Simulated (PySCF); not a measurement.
# C₃H₅NSeSi (SMILES N#C[C@H]1C[Se][SiH2]1): what the fields show

```yaml
atoms:
  - { symbol: N, position_ang: [0.6162, 2.3800, -1.3746] }
  - { symbol: C, position_ang: [0.3222, 1.5773, -0.6125] }
  - { symbol: C, position_ang: [-0.0204, 0.5360, 0.2981] }
  - { symbol: C, position_ang: [-1.3180, -0.1904, -0.0887] }
  - { symbol: Se, position_ang: [-0.8101, -2.1105, 0.1079] }
  - { symbol: Si, position_ang: [1.1714, -0.9840, 0.2811] }
  - { symbol: H, position_ang: [-0.0927, 0.9613, 1.3021] }
  - { symbol: H, position_ang: [-2.1678, 0.0457, 0.5506] }
  - { symbol: H, position_ang: [-1.5966, -0.0143, -1.1282] }
  - { symbol: H, position_ang: [1.8847, -1.1482, 1.5432] }
  - { symbol: H, position_ang: [2.0165, -1.0502, -0.9051] }
```

Geometry: GFN2-xTB.

Level of theory: B3LYP/def2-SVPD, SCF density, gas phase (PySCF).

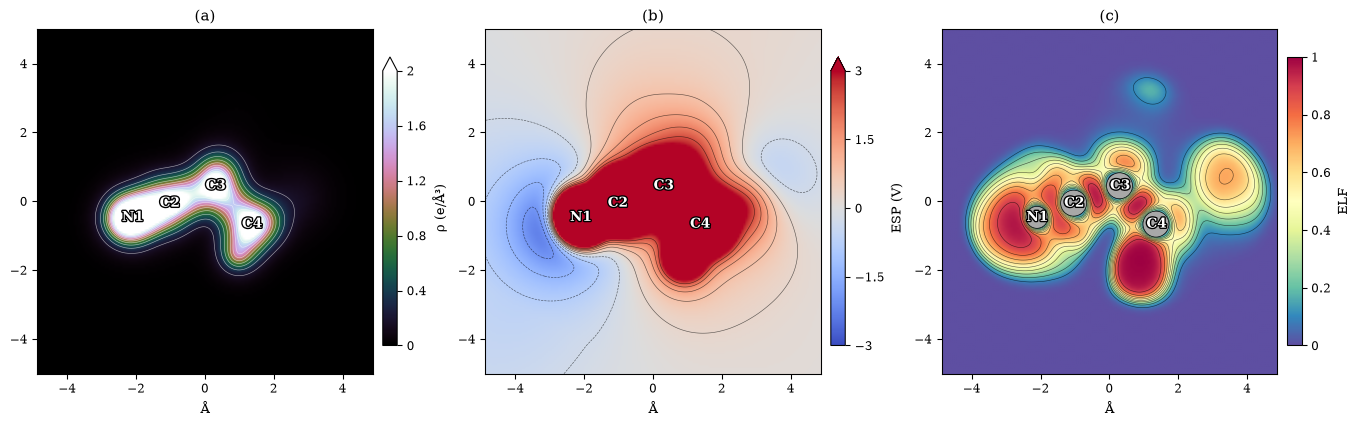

Figure 1. (a) electron density; (b) electrostatic potential; (c) ELF on the plane of atoms C2, C3 and C4. Grey discs cover the atomic cores in the ELF map.

What does the map show?

- The section cuts through N and C sites.
- C–N (1.15 Å): ρ is about 3.6 e/Å³ halfway; the ELF peaks at about 0.85 between the atoms; a short, multiple covalent bond.
- C–C (1.43 Å): ρ is about 1.9 e/Å³ halfway; the ELF peaks at about 0.95 between the atoms: a covalent bond.
- C–C (1.54 Å): ρ at the midpoint is about 1.6 e/Å³; the ELF peaks at about 0.95 between the atoms: a shared electron pair.
- The ELF also peaks beside N1, away from the bonds: lone-pair regions.
- In this plane, outside the dense part of the molecule, the potential is most negative (−2.2 V) near N1.

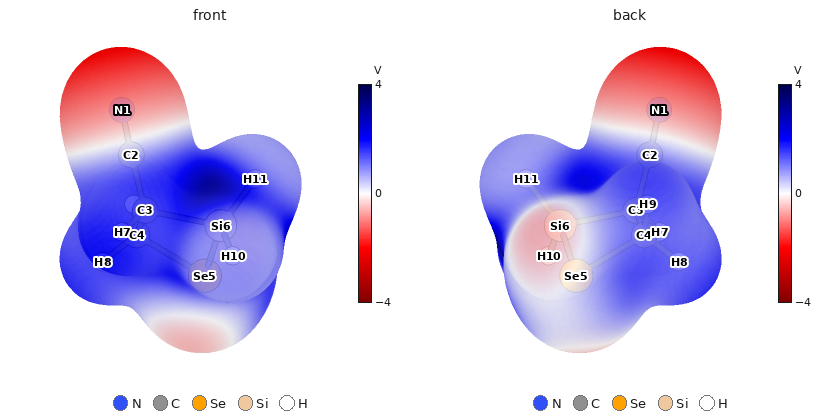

Figure 2. The molecular electrostatic potential painted on the density surface at 0.004 e/bohr³, seen from the front and from behind; red is negative and blue positive.

Where is the surface potential most negative and most positive?

The most negative region (about −2.1 V) lies over N1, the most positive (about +3.1 V) over Si6. N1 is a likely acceptor of a hydrogen bond.

Time and hardware: the TDDFT B3LYP/def2-SVPD run behind this (11 atoms in its input) took 58 s (wall time) on one thread of Arm Neoverse N1, with a peak memory of 0.79 GiB. The host was shared with other jobs, which can slow a run.
